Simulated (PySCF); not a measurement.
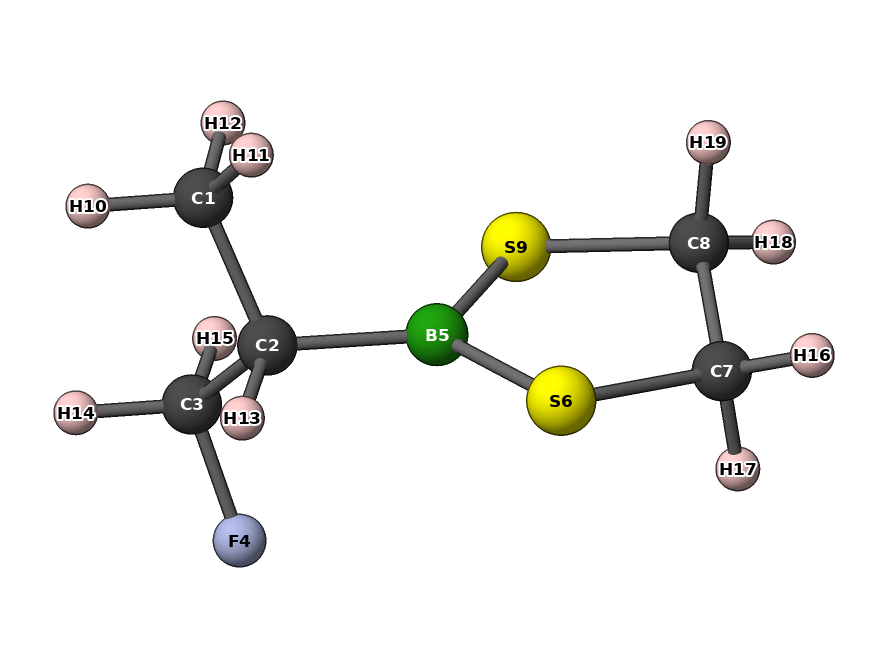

The questions are on isotropic NMR shieldings of the S atoms. The computed structure is the end point of a GFN2-xTB optimisation. No frequency run is at hand to confirm it as a minimum. Level of theory: GIAO PBE0/pcSseg-1 NMR shielding, non-relativistic, gas phase (PySCF 2.14.0).

List the isotropic NMR shieldings of the S atoms.

| atom | σ (ppm) |
| --- | --- |
| S6 | 416.8 |
| S9 | 443.0 |

The geometry is semi-empirical. Around B such bond lengths and angles can be off by a tenth of an ångström or more and by several degrees, and values that hang on the shape move with them.

Time and hardware: the PBE0/pcSseg-1 NMR shielding run behind this (19 atoms in its input) needed 42 s (wall time) on one thread of Arm Neoverse V2, with a peak memory of 1 GiB. The host was shared with other jobs, which can slow a run.
